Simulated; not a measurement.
# Electrostatic potential of Ag(211)

A slab of Ag(211) between vacuum on both sides (PBE-D3(BJ), 20 × 10 k-points in the plane). The curve is the electrostatic potential energy of an electron, averaged over planes parallel to the surface; zero is the Fermi level.

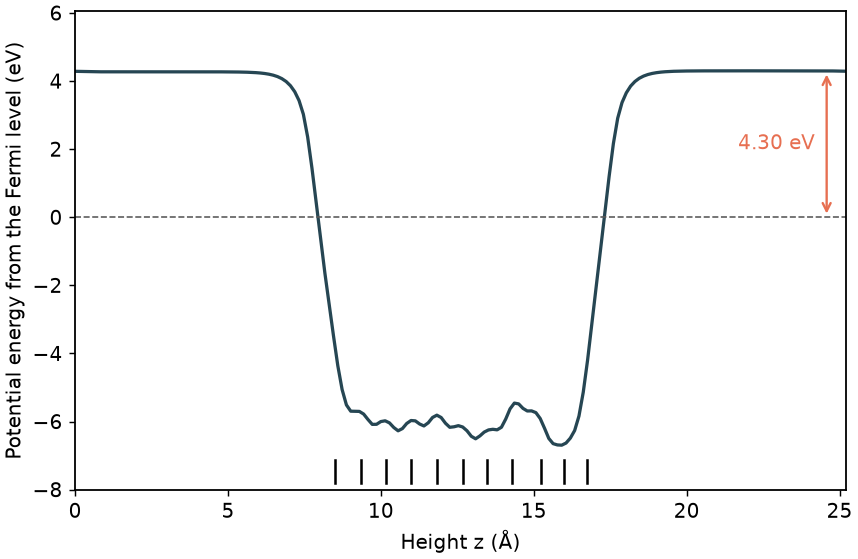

Away from the slab the potential is flat, and its height above the Fermi level is the work function: 4.30 eV on the upper face and 4.27 eV on the lower one. The ticks at the foot mark the 11 atomic layers, 8.2 Å from the first to the last. Near the lower face the layers keep the bulk's spacing, near the upper one they are relaxed. Near the atoms the curve depends on how their cores are smoothed; only its flat parts count here.

Values given without a source come from calculations.

Cost of the run (SCF and DOS, PBE-D3(BJ), Ag, 11 atoms, k-mesh 20×10×1, cutoff 420 eV): 2.2 min of wall time on 4 threads of Intel Xeon Platinum 8488C (Sapphire Rapids), shared host.
